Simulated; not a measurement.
## Sensitivity of the G0W0 gap of TeWS (2H monolayer (Janus))

Aim: change settings of a G0W0 run on TeWS (2H monolayer (Janus)) and see what moves.

Method: G0W0 on PBEsol, plane waves, PAW; PAW set soft_1.

In doubt: GW ran without a cut-off Coulomb interaction for the vacuum (step 4), so the values of those runs are not to be relied on.

### Step 1. The structure

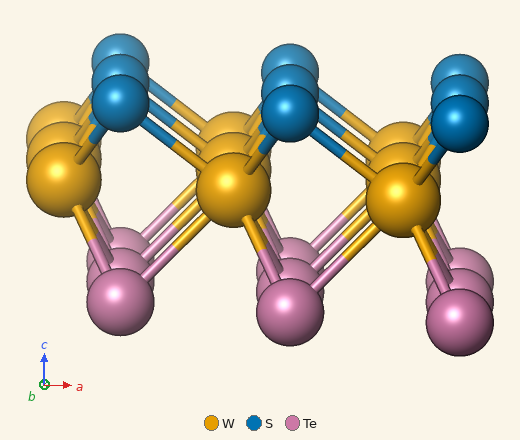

The starting structure, seen nearly edge on (tungsten orange, sulfur blue, tellurium pink). 3×3×1 cells are drawn.

The cell holds 3 atoms: 1 W, 1 S and 1 Te. Its edges and angles: a = 3.317 Å, b = 3.317 Å, c = 30.000 Å, α = 90.0°, β = 90.0°, γ = 120.0°. Vacuum lies along c.

The structure was relaxed with PBEsol. The runs that relaxed it are not among those shown. Spin-orbit coupling is left out unless a step names it. The Coulomb interaction is cut off across the vacuum.

### Step 2. The base run: 3×3×1 mesh, 257 empty bands, screening to 54 eV, PAW set soft_1 files

G0W0 replaces the xc potential by the self-energy, built once from these orbitals. Only a window of levels is corrected, while the sums run over the empty bands that the input names. This step takes PAW set soft_1 files.

input.yaml reads:

```yaml
crystal:
  lattice:
    - [3.3167093228, 0.0, 0.0]
    - [-1.6583546614, 2.8723545305, 0.0]
    - [0.0, 0.0, 30.0]
  atoms:
    - { symbol: W, position: [0.3333333333, 0.6666666667, 0.5071411286] }
    - { symbol: S, position: [0.6666666667, 0.3333333333, 0.5563709437] }
    - { symbol: Te, position: [0.6666666667, 0.3333333333, 0.4436290563] }
  periodic: [true, true, false]
kpoints:
  mp_grid: { grid: [3, 3, 1] }
hamiltonian:
  xc: pbesol
  pseudopotentials: { kind: paw, paw: { folder: soft_1 }, xc_functional: pbe }
scf:
  occupations: { method: fixed }
gw:
  n_empty_bands: 257
  ecut_chi: 54.0
  qp_bands: [v2, c2]
  qp_kpoints: band_edges
  screening: { model: contour_deformation }
```

Command:

```sh
dft run input.yaml --threads 4 --pin off --max-ram 17510MiB --backend cpu --events-out ev --progress --plain --runs-dir out
```

Numbers of over 12 decimals in the logs are rounded to 6 here.

What it wrote:

```text
Engine: dft, aarch64-unknown-linux-gnu
Pseudopotentials: kind: paw
Pseudopotential: W, paw, valence charge 14, recommended cutoff 420 eV (normal), soft_1/W.paw
Pseudopotential: S, paw, valence charge 6, recommended cutoff 420 eV (normal), soft_1/S.paw
Pseudopotential: Te, paw, valence charge 16, recommended cutoff 420 eV (normal), soft_1/Te.paw
Functional definition: PBEsol
  exchange = pbesol_x
  correlation = pbesol_c
Crystal: 3 atoms, lattice volume = 285.803 Å³
Basis set: ecut = 420 eV, 5657 PW (Γ)
Bands: 22, of which v1, the nominal top of the filled ones, is band 18 counted from 1 (17 counted from 0)
Symmetry: 6 space group operations
Space group: P3m1 (ITA 156), of the structure as read, at distance tolerance 6.6e-5 Å
k-points: 3 of 9 (time reversal used)
Non-local potential: W, projectors of the file, l = 0: 3, l = 1: 2, l = 2: 2, l = 3: 1
Non-local potential: S, projectors of the file, l = 0: 2, l = 1: 2, l = 2: 1
Non-local potential: Te, projectors of the file, l = 0: 2, l = 1: 2, l = 2: 2, l = 3: 1
PAW form: soft (Blöchl's): semilocal exchange-correlation on the pseudo side does not see the compensation charge
PAW frozen core: W, regenerated for the run's functional, and the local potential with it (the file was generated under x = pbe(κ = 0.804, μ = 0.219515), c = pbe(β = 0.066725))
PAW frozen core: S, regenerated for the run's functional, and the local potential with it (the file was generated under x = pbe(κ = 0.804, μ = 0.219515), c = pbe(β = 0.066725))
PAW frozen core: Te, regenerated for the run's functional, and the local potential with it (the file was generated under x = pbe(κ = 0.804, μ = 0.219515), c = pbe(β = 0.066725))
PAW one-centre angular grid: W, 590 points (default); XC on 64 Gauss nodes
PAW one-centre angular grid: S, 110 points (default); XC on 64 Gauss nodes
PAW one-centre angular grid: Te, 590 points (default); XC on 64 Gauss nodes
Initial density: superposition of atomic densities (neutral atoms: chi_scale 0, normalization atom)
Initial wavefunctions: pseudopotential atomic-orbital guess
Functional: x = pbesol(κ = 0.804, μ = 0.123457), c = pbesol(β = 0.046)
SCF iter   1: F=—  HF=-18045.918500 eV  |F-HF|=—  |Δ(HF+E_count)|=         —  Δρ=1.68e-2  dr2=4.17e0  ethr=3.10e-3  ⟨swp⟩=6.7  Hψ=387  notcnv=0  defer=6
preconditioner: auto → Resta (q_TF=auto, 1.932 Å⁻¹)  ε∞=2.3  [insulator: Δε(μ)=1.354 eV  Ē_g=8.332 eV  n_scr=18 (ndim 8)  ℏωp=9.3 eV  f_vac=0.748  ε∞_Penn≈2.3  vacuum switching on, ρ_ref=5.0e-3 e/Å³]
SCF iter   2: F=—  HF=-18046.242563 eV  |F-HF|=—  |Δ(HF+E_count)|=   3.24e-1  Δρ=1.83e-2  dr2=1.08e1  ethr=3.10e-3  ⟨swp⟩=7.3  Hψ=251  notcnv=0  defer=4  recentre
[...]
SCF iter  11: F=-18045.324585 eV  HF=-18045.324585 eV  |F-HF|=4.29e-8  |Δ(HF+E_count)|=   4.22e-8  Δρ=5.22e-6  dr2=7.56e-8  ethr=2.78e-10  ⟨swp⟩=11.3  Hψ=469  notcnv=0
SCF 1 converged in 11 iterations: F = -18045.324585 eV  dr2 = 7.56e-8
[...]
NSCF: frozen V_eff on 3 k-points
G₀W₀ screening: q 1/3
[... further progress lines ...]
NSCF: frozen V_eff on 1 k-points
SCF converged after 11 iterations
Free energy (F): -18045.324585 eV
Harris-Foulkes:  -18045.324585 eV  (|F-HF|=4.29e-8)
Internal energy: -18045.324585 eV  (E = F + TS)
E sigma→0 (E₀):  -18045.324585 eV
Fermi energy:    -5.057048 eV
--- Per-component energies (eV) ---
  E_band       = -1019.832136
  E_kinetic    = 702.661601
  E_local      = -75207.750298  (includes V_loc(G=0)·N_el)
  E_nonlocal   = 81.385507
  E_hartree    = 37196.100971
  E_xc         = -476.030292
  E_vxc        = -416.451047  (∫ρ·V_xc dr)
  E_paw        = -13638.075175  (= ΣΔE_a)
  E_vpaw       = -571.865299  (= ΣTr[D̂ρ^β])
  E_aug_tail   = 0.000232  (compensation charges beyond the density's cutoff)
  E_ewald      = 33295.724253
  E_core_change = 0.658618  (= ΣΔE_core)
  E_smearing   = -0.000000  (= −TS)
  E_closure    = -0.000000  (closes the sum)
  Σ components = -18045.324585   (vs F -18045.324585, Δ=0.00e0)
--- Band table (eV) ---
  k-point 0: bands = [... 14 lower, -7.9050, -5.9197, -5.9197, -5.0570, -2.2382 (-2.2382°), -2.2382 (-2.2382°), -1.4187, -1.2505]
  k-point 1: bands = [... 14 lower, -8.0684, -7.2932, -6.1236, -5.9760, -3.4329, -2.7546, -1.6201, -0.8560]
  k-point 2: bands = [... 14 lower, -8.7450, -8.6262, -7.2894, -5.2959, -3.6263, -2.5852, -1.5475, -0.3822]
  ° read free of the cell's end (the report's vacuum.weakly_bound_levels)
--- G₀W₀: contour deformation, 7 samples at zero and on the imaginary axis and 1 off it, 9 q-points, 257 empty bands' worth ---
  eigenvalues of the whole cell's RPA ε∞ on this k-mesh (on a slab, of 1 + 4πα/V) = 1.1834, 4.9054, 4.9054; static W/v taken at q = 0 is 0.401097
  gw.qp_kpoints: band_edges: 3 of 3 stored k-points solved, in 1 pass; an edge of the gap read off the rows below is read off those points alone
    ik  band        ε_KS         Σx   Σc(E_QP)       V_xc       Z   E_QP_lin       E_QP  E_QP is
     0    17     -5.9197   -19.9890     1.5063   -18.7118  0.7099    -5.6925    -5.6906  root
     0    18     -5.0570   -17.6649     1.0727   -16.6833  0.7121    -4.9662    -4.9660  root
     0    19     -2.2382   -13.5645    -3.9733   -18.2293  0.7033    -1.5220    -1.5467  root
     0    20     -2.2382   -13.5645    -3.9733   -18.2293  0.7033    -1.5220    -1.5467  root
     1    17     -6.1236   -18.1316     1.6352   -16.5542  0.7000    -6.0661    -6.0659  root
     1    18     -5.9760   -18.5518     1.6844   -16.9944  0.7165    -5.8496    -5.8490  root
     1    19     -3.4329   -12.9296    -3.7218   -17.2202  0.7180    -2.8488    -2.8641  root
     1    20     -2.7546   -14.8127    -3.9302   -19.4375  0.7050    -2.0306    -2.0601  root
     2    17     -7.2894   -18.7895     2.4947   -16.2973  0.6924    -7.2867    -7.2868  root
     2    18     -5.2959   -18.1317     1.0209   -17.2695  0.7127    -5.1380    -5.1372  root
     2    19     -3.6263   -14.5784    -4.1843   -19.4934  0.7029    -2.8673    -2.8957  root
     2    20     -2.5852   -13.0596    -3.8241   -17.4601  0.7150    -1.9911    -2.0088  root
```

Wall time 18 s (4 threads of Arm Neoverse V2, shared host); peak memory 1.6 GiB; 63 s of CPU time.

In the SCF lines HF is the Harris–Foulkes energy and dr2 the Hartree energy of the density residual, in eV; the loop may stop once dr2 is under the threshold and the program's other checks hold. Hψ counts applications of the Hamiltonian.

This step gave:

| Item | Value |
| --- | --- |
| bands summed | 275 |
| plane waves in the screening matrix | 209 |
| q-points in the mesh | 9 |
| G0W0 gap on the mesh | 2.070 eV |
| k of the valence top | 0, 0, 0 |
| k of the conduction bottom | 0.3333, 0.3333, 0 |
| starting gap on the mesh | 1.431 eV |
| Z at the valence top | 0.7121 |
| Z at the conduction bottom | 0.7029 |
| least direct G0W0 gap on the computed points | 2.242 eV |

The gap on the mesh goes from 1.43 eV to 2.07 eV, a correction of +0.64 eV. Between the two edge states, bare exchange in place of the xc potential would open the gap by 5.90 eV, and correlation takes back 5.26 eV.

### Step 3. Variant: taller cell

The cell differs from the one that the last finished run ended in (c 30.000 → 42.000 Å).

input.yaml, the sections that differ from step 2:

```yaml
crystal:
  lattice:
    - [3.3167093228, 0.0, 0.0]
    - [-1.6583546614, 2.8723545305, 0.0]
    - [0.0, 0.0, 42.0]
  atoms:
    - { symbol: W, position: [0.3333333333, 0.6666666667, 0.5051008061] }
    - { symbol: S, position: [0.6666666667, 0.3333333333, 0.5402649598] }
    - { symbol: Te, position: [0.6666666667, 0.3333333333, 0.4597350402] }
  periodic: [true, true, false]
gw:
  n_empty_bands: 360
  ecut_chi: 54.0
  qp_bands: [v2, c2]
  qp_kpoints: band_edges
  screening: { model: contour_deformation }
# kpoints, hamiltonian, scf: as in step 2
```

What it wrote:

```text
[...]
Crystal: 3 atoms, lattice volume = 400.124 Å³
Basis set: ecut = 420 eV, 7929 PW (Γ)
Bands: 22, of which v1, the nominal top of the filled ones, is band 18 counted from 1 (17 counted from 0)
Symmetry: 6 space group operations
[...]
k-points: 3 of 9 (time reversal used)
[...]
SCF iter   1: F=—  HF=-18045.916233 eV  |F-HF|=—  |Δ(HF+E_count)|=         —  Δρ=1.42e-2  dr2=4.16e0  ethr=3.10e-3  ⟨swp⟩=7.3  Hψ=400  notcnv=0  defer=6
[...]
SCF iter  11: F=-18045.324619 eV  HF=-18045.324619 eV  |F-HF|=1.68e-8  |Δ(HF+E_count)|=   9.62e-8  Δρ=1.80e-6  dr2=3.02e-8  ethr=2.78e-10  ⟨swp⟩=14.0  Hψ=432  notcnv=0
SCF 1 converged in 11 iterations: F = -18045.324619 eV  dr2 = 3.02e-8
[...]
NSCF: frozen V_eff on 3 k-points
G₀W₀ screening: q 1/3
[... further progress lines ...]
[...]
SCF converged after 11 iterations
Free energy (F): -18045.324619 eV
[...]
Internal energy: -18045.324619 eV  (E = F + TS)
E sigma→0 (E₀):  -18045.324619 eV
Fermi energy:    -5.056842 eV
[...]
--- Band table (eV) ---
  k-point 0: bands = [... 14 lower, -7.9049, -5.9195, -5.9195, -5.0568, -2.2380 (-2.2380°), -2.2380 (-2.2380°), -1.4208, -1.2504]
  k-point 1: bands = [... 14 lower, -8.0682, -7.2930, -6.1234, -5.9758, -3.4327, -2.7544, -1.6199, -0.8558]
  k-point 2: bands = [... 14 lower, -8.7448, -8.6260, -7.2892, -5.2957, -3.6261, -2.5850, -1.5473, -0.3821]
  ° read free of the cell's end (the report's vacuum.weakly_bound_levels)
[...]
bands read: the sum over 378 bands ends inside a degenerate multiplet in 1 slot, whose members it reads at an even weight; the widest, k=0: bands 378 to 379 (counted from 1) at 1/2 each
[...]
0    17     -5.9195   -19.9889     1.5025   -18.7117  0.7099    -5.6960    -5.6942  root
     0    18     -5.0568   -17.6648     1.0706   -16.6832  0.7120    -4.9681    -4.9679  root
     0    19     -2.2380   -13.5644    -3.9771   -18.2292  0.7033    -1.5258    -1.5502  root
     0    20     -2.2380   -13.5644    -3.9771   -18.2292  0.7033    -1.5258    -1.5502  root
     1    17     -6.1234   -18.1316     1.6322   -16.5541  0.6999    -6.0688    -6.0686  root
     1    18     -5.9758   -18.5517     1.6804   -16.9943  0.7165    -5.8534    -5.8529  root
     1    19     -3.4327   -12.9295    -3.7248   -17.2201  0.7179    -2.8518    -2.8669  root
     1    20     -2.7544   -14.8126    -3.9343   -19.4374  0.7049    -2.0350    -2.0640  root
     2    17     -7.2892   -18.7895     2.4929   -16.2973  0.6924    -7.2885    -7.2885  root
     2    18     -5.2957   -18.1316     1.0170   -17.2694  0.7126    -5.1418    -5.1410  root
     2    19     -3.6261   -14.5783    -4.1874   -19.4933  0.7029    -2.8704    -2.8985  root
     2    20     -2.5850   -13.0596    -3.8272   -17.4601  0.7150    -1.9941    -2.0117  root
```

Wall time 42 s (4 threads); peak memory 2.6 GiB.

The G0W0 gap on the mesh is 2.069 eV.

Against the base:

| setting | base | variant |
| --- | --- | --- |
| empty bands | 257 | 360 |
| cell height (Å) | 30.0 | 42.0 |

| quantity | variant | base |
| --- | --- | --- |
| starting gap on the mesh | 1.431 | 1.431 |
| G0W0 gap on the mesh | 2.069 | 2.070 |
| least direct G0W0 gap on the computed points | 2.242 | 2.242 |
| Z at the valence top | 0.712 | 0.712 |
| Z at the conduction bottom | 0.703 | 0.703 |

### Step 4. Variant: repeated sheets, Coulomb interaction not cut

The cell differs from the one that the last finished run ended in (c 42.000 → 27.400 Å).

input.yaml, the sections that differ from step 3:

```yaml
crystal:
  lattice:
    - [3.3167093228, 0.0, 0.0]
    - [-1.6583546614, 2.8723545305, 0.0]
    - [0.0, 0.0, 27.4]
  atoms:
    - { symbol: W, position: [0.3333333333, 0.6666666667, 0.5078187539] }
    - { symbol: S, position: [0.6666666667, 0.3333333333, 0.5617200114] }
    - { symbol: Te, position: [0.6666666667, 0.3333333333, 0.4382799886] }
  periodic: [true, true, true]
gw:
  n_empty_bands: 235
  ecut_chi: 54.0
  qp_bands: [v2, c2]
  qp_kpoints: band_edges
  screening: { model: contour_deformation }
# kpoints, hamiltonian, scf: as in step 3
```

What it wrote:

```text
[...]
Crystal: 3 atoms, lattice volume = 261.033 Å³
Basis set: ecut = 420 eV, 5191 PW (Γ)
Bands: 22, of which v1, the nominal top of the filled ones, is band 18 counted from 1 (17 counted from 0)
Symmetry: 6 space group operations
[...]
k-points: 3 of 9 (time reversal used)
[...]
SCF iter   1: F=—  HF=-18045.927633 eV  |F-HF|=—  |Δ(HF+E_count)|=         —  Δρ=1.78e-2  dr2=3.77e0  ethr=3.10e-3  ⟨swp⟩=5.0  Hψ=309  notcnv=0  defer=6
[...]
SCF iter  12: F=-18045.327509 eV  HF=-18045.327509 eV  |F-HF|=1.43e-8  |Δ(HF+E_count)|=   3.33e-8  Δρ=1.36e-6  dr2=2.22e-8  ethr=2.78e-10  ⟨swp⟩=9.0  Hψ=299  notcnv=0
SCF 1 converged in 12 iterations: F = -18045.327509 eV  dr2 = 2.22e-8
[...]
G₀W₀ screening: q 1/3
[... further progress lines ...]
[...]
SCF converged after 12 iterations
Free energy (F): -18045.327509 eV
[...]
Internal energy: -18045.327509 eV  (E = F + TS)
E sigma→0 (E₀):  -18045.327509 eV
Fermi energy:    -0.853859 eV
[...]
--- Band table (eV) ---
  k-point 0: bands = [... 14 lower, -3.6861, -1.7067, -1.7067, -0.8539, 1.9705, 1.9705, 2.9156, 2.9663]
  k-point 1: bands = [... 14 lower, -3.8593, -3.0764, -1.9159, -1.7617, 0.7852, 1.4581, 2.5892, 3.3566]
  k-point 2: bands = [... 14 lower, -4.5342, -4.4163, -3.0771, -1.0818, 0.5861, 1.6282, 2.6668, 3.8410]
[...]
0    17     -1.7067   -20.0579     1.5830   -18.7122  0.7106    -1.4712    -1.4694  root
     0    18     -0.8539   -17.7321     1.1495   -16.6716  0.7128    -0.7652    -0.7649  root
     0    19      1.9705   -13.5228    -4.0056   -18.2313  0.7042     2.6982     2.6734  root
     0    20      1.9705   -13.5228    -4.0056   -18.2313  0.7042     2.6982     2.6734  root
     1    17     -1.9159   -18.1830     1.7029   -16.5531  0.7008    -1.8432    -1.8430  root
     1    18     -1.7617   -18.6296     1.7586   -16.9975  0.7172    -1.6357    -1.6351  root
     1    19      0.7852   -12.8799    -3.7639   -17.2422  0.7185     1.4000     1.3835  root
     1    20      1.4581   -14.7754    -3.9590   -19.4382  0.7056     2.1909     2.1618  root
     2    17     -3.0771   -18.8847     2.5757   -16.2967  0.6927    -3.0898    -3.0894  root
     2    18     -1.0818   -18.2002     1.0943   -17.2741  0.7133    -0.9145    -0.9136  root
     2    19      0.5861   -14.5661    -4.2018   -19.4916  0.7037     1.3362     1.3097  root
     2    20      1.6282   -12.9796    -3.8666   -17.4615  0.7158     2.2629     2.2434  root
```

Elapsed: 12 s, on 4 threads; peak memory 1.4 GiB.

Against the base:

| setting | base | variant |
| --- | --- | --- |
| empty bands | 257 | 235 |
| cell height (Å) | 30.0 | 27.4 |
| Coulomb cut-off | across the vacuum | none |

| quantity | variant | base |
| --- | --- | --- |
| starting gap on the mesh | 1.440 | 1.431 |
| G0W0 gap on the mesh | 2.075 | 2.070 |
| least direct G0W0 gap on the computed points | 2.223 | 2.242 |
| Z at the valence top | 0.713 | 0.712 |
| Z at the conduction bottom | 0.704 | 0.703 |

### Step 5. Summary of results

- base: 2.07 eV, 18 s
- taller cell: 2.07 eV, 42 s
- repeated sheets, Coulomb interaction not cut: 2.07 eV, 12 s

Taller cell: the gap moves by −0.001 eV and the time by a factor of 2.4. The variant differs from the base in empty bands and cell height together, so the change can't be laid to one of them. Repeated sheets, Coulomb interaction not cut: the gap moves by +0.004 eV; such settings are too crude to quote. The variant differs from the base in empty bands, cell height and Coulomb cut-off together, so the change can't be laid to one of them. All runs here use a coarse mesh and modest cutoffs; they test settings and are not final values. Mesh or cutoff lie under what a gap needs, so these runs test behaviour and cost; their gaps are not to be quoted. The mesh in the plane is coarse for a sheet; gap and any exciton binding can still move on denser ones. The many-body steps are scalar-relativistic: spin-orbit coupling is not in them.

[Paths, hosts, dates, memory and timing lines, banners, echoed tables and standing remarks are left out of the program output.]

[Logs are printed without paths, hosts, clocks, repeated set-up lines and the standing remarks that a program may print on its own settings, such as how far it seeks lower states.]

[Runs of the session that timed out or met a known fault of the program may be left out.]

[Cells called generated may have been cut or substituted from an entry of the Crystallography Open Database or the Materials Project.]

[Hosts, paths, dates, database ids (printed as entryN), source tags and the programs' standing remarks are cut or masked in the printed files.]
